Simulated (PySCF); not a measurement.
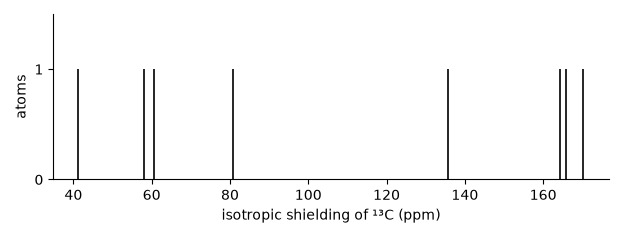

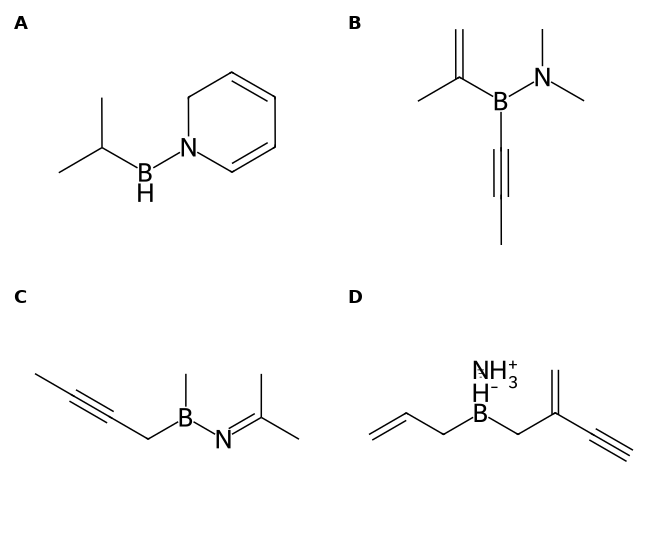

The sticks are computed shieldings of one of the molecules, for one fixed geometry (GFN2-xTB) with near-equal lines merged to their mean. Low shielding means a high chemical shift. Method: GIAO PBE0/pcSseg-1 NMR shielding, non-relativistic, gas phase (PySCF 2.14.0).

Question: Which molecule gives this pattern?

Answer: A, `CC(C)BN1C=CC=CC1`. Its 8 C atoms give lines at 41.3, 58.1, 60.5, 80.8, 135.7, 164.4, 165.9, 170.3 ppm.

The geometry is semi-empirical. Around B such bond lengths and angles can be off by a tenth of an ångström or more and by several degrees, and values that hang on the shape move with them.

Run times: 4 timed runs behind this (PBE0/pcSseg-1 NMR shielding; inputs of 24 atoms) needed 1.8 to 2.1 min of wall time each, on one thread of Arm Neoverse N1. The hosts were shared with other jobs, which can slow a run.
